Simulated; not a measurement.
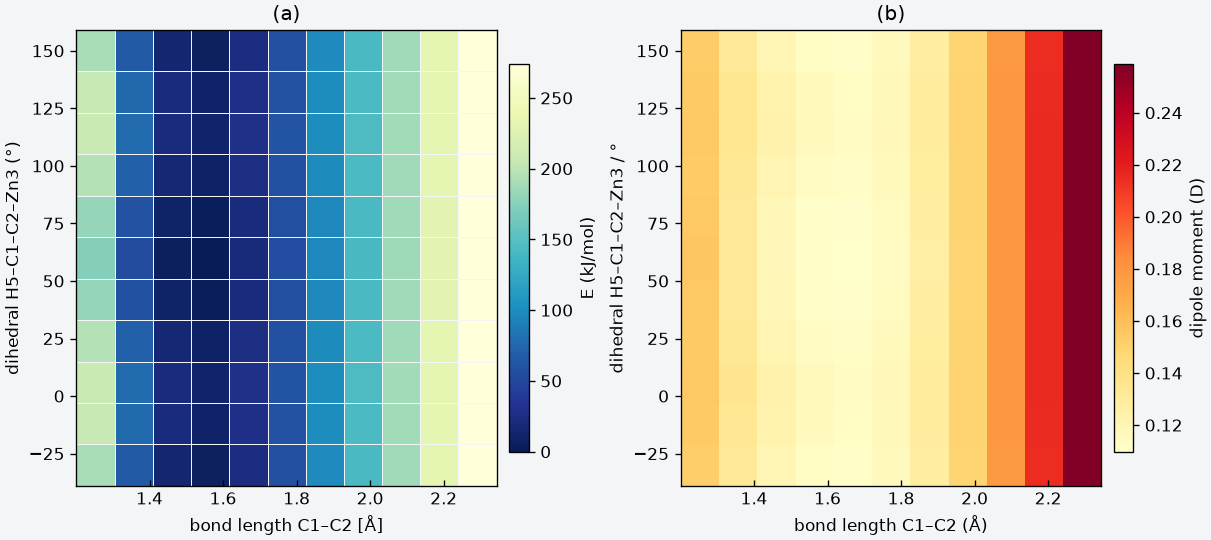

C3H8Zn, SMILES C[CH2][Zn][CH3]. 
- The first coordinate is: bond length C1–C2; the second: dihedral H5–C1–C2–Zn3.
- Nothing is relaxed (all other coordinates rigid).
- The scan uses an 11 × 11 grid.
- Points are written as (first, second).
- Energies: kJ/mol, counted from the lowest grid point.
- The reference is spin-restricted, which grows unreliable where a bond is stretched far.
- The calculation used RKS PBE0-D4/def2-SVP.

Panel (a) is the energy and panel (b) the computed dipole moment on the same grid.

Drawn: one coloured cell a grid point.

> How does the dipole moment vary over the map, and what is it at the lowest grid point?

Leaving out the highest fifth of the energies, it runs from 0.11 D at (1.669 Å, 60°) to 0.18 D at (2.084 Å, 6°). At the lowest grid point, (1.565 Å, 60°), it is 0.11 D.

Timing: the run behind this (12 atoms in its input) needed 14 min of wall time on one thread of Arm Neoverse V1. The host was shared with other jobs. The program was a development build.
